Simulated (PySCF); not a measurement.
Geometry relaxation of AlH2Cl2 (charge −1)

- system: AlH2Cl2, charge −1, SMILES [Cl][AlH2-][Cl]
- method: PBE0-D3(BJ)/ma-def2-SVP geometry optimisation, gas phase (PySCF 2.14.0)

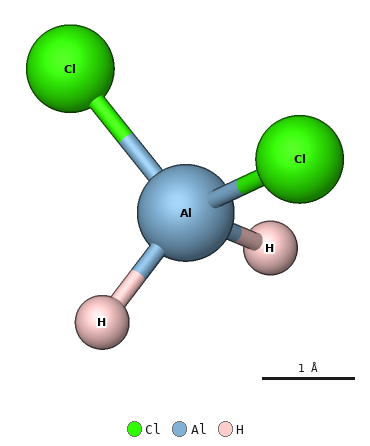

Figure 1. The input geometry (ball-and-stick view, seen at a tilt). Sticks mark near contacts. Bond lengths as drawn: Al–Cl 2.10 Å and Al–H 1.59 Å.

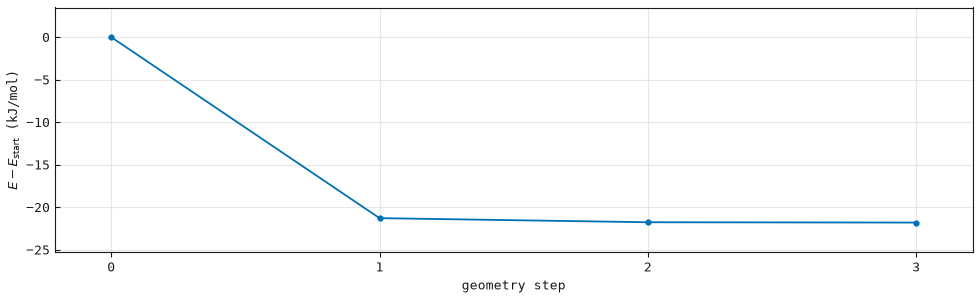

Figure 2. Progress of the relaxation, step by step (steps are counted from 0).

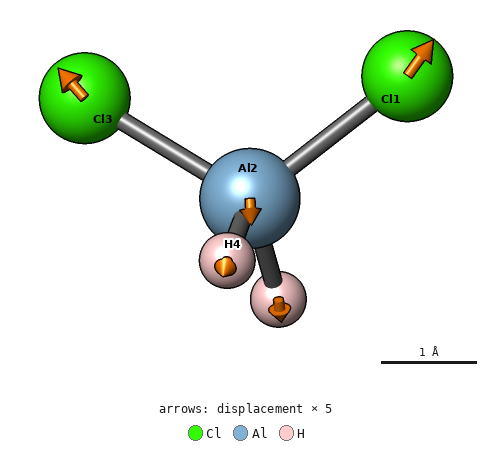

Figure 3. The starting structure with the displacements as orange arrows, magnified 5 times (ball-and-stick view, seen at a tilt). The two geometries are laid on each other by the best rigid fit. Cl1 moves most after the best rigid fit: 0.098 Å. Largest moves by element: Cl 0.098 Å, H 0.061 Å, Al 0.059 Å. Among the contacts that change: Al2–Cl3 2.103 → 2.225 Å, Al2–H4 1.586 → 1.612 Å. Among the angles that change: Cl1–Al2–Cl3 111.2° → 107.3°, H4–Al2–H5 113.5° → 116.1°. The energy falls by 21.8 kJ/mol in 3 geometry steps. Largest force component: 1.4 eV/Å at the start, 0.023 eV/Å at the end. (Atoms are counted from 1 in the order of the input.)

These pictures come from the run below.

### Input
```
{"job": {"xc": "PBE0", "basis": "ma-def2-SVP", "d3": "d3bj", "grid": 1, "kind": "geom"}, "charge": -1, "multiplicity": 1}
Cl    -1.695031    -0.900979     0.242493
Al     0.053288     0.069936    -0.406818
Cl     1.771117    -0.848549     0.385123
H      0.008916     1.565035     0.119533
H      0.119187    -0.043222    -1.986997
```

The first line tells a small driver script what to run in PySCF; the rest is the geometry in Å.

Run as:
```bash
OMP_NUM_THREADS=1 python <driver script> task.json out
```

### Output
```
step   0  E = -1163.46444727  max force = 0.027996
step   1  E = -1163.47255374  max force = 0.003173
step   2  E = -1163.47273781  max force = 0.001210
step   3  E = -1163.47275154  max force = 0.000447
optimisation converged
```

### Trajectory as extended XYZ (Å, eV, eV/Å), 4 frames, from step=0 to step=3
```
5
Properties=species:S:1:pos:R:3:forces:R:3 step=0 energy=-31659.48020
Cl   -1.6950   -0.9010    0.2425   -1.4396  -0.8882   0.6065
Al    0.0533    0.0699   -0.4068    0.0338   1.3170  -1.0158
Cl    1.7711   -0.8486    0.3851    1.3793  -0.8249   0.7297
H     0.0089    1.5650    0.1195   -0.0040   0.4446   0.1630
H     0.1192   -0.0432   -1.9870    0.0305  -0.0484  -0.4834
5
Properties=species:S:1:pos:R:3:forces:R:3 step=1 energy=-31659.70078
Cl   -1.7741   -0.9719    0.3006    0.1500   0.1046  -0.0572
Al    0.0523    0.1133   -0.4373    0.0126  -0.0791   0.0321
Cl    1.8297   -0.9160    0.4741   -0.1632   0.1156  -0.0770
H     0.0091    1.6392    0.1027    0.0013  -0.1072  -0.0038
H     0.1343   -0.0386   -2.0487   -0.0007  -0.0339   0.1059
5
Properties=species:S:1:pos:R:3:forces:R:3 step=2 energy=-31659.70579
Cl   -1.7683   -0.9548    0.2997    0.0435   0.0347  -0.0068
Al    0.0525    0.1125   -0.4403    0.0033  -0.0622   0.0217
Cl    1.8226   -0.8919    0.4779   -0.0479   0.0349  -0.0147
H     0.0062    1.6327    0.0905   -0.0011   0.0047   0.0022
H     0.1388   -0.0712   -2.0398    0.0022  -0.0121  -0.0024
5
Properties=species:S:1:pos:R:3:forces:R:3 step=3 energy=-31659.70617
Cl   -1.7651   -0.9387    0.3121   -0.0084   0.0029   0.0209
Al    0.0527    0.1094   -0.4425   -0.0011  -0.0010  -0.0230
Cl    1.8172   -0.8748    0.4902    0.0102  -0.0058   0.0132
H     0.0057    1.6385    0.0646    0.0000   0.0041  -0.0096
H     0.1416   -0.1064   -2.0383   -0.0007  -0.0002  -0.0014
```

### Key numbers

| quantity | value |
| --- | --- |
| outcome | converged |
| total energy | −1163.472752 hartree |
| point group | C2v |
| hardware | 1 CPU thread, shared host |
| wall time | 7.2 s |
| peak memory | 0.32 GiB |

Hardware used: one thread of Intel Xeon Platinum 8259CL. The machine was shared with other jobs.
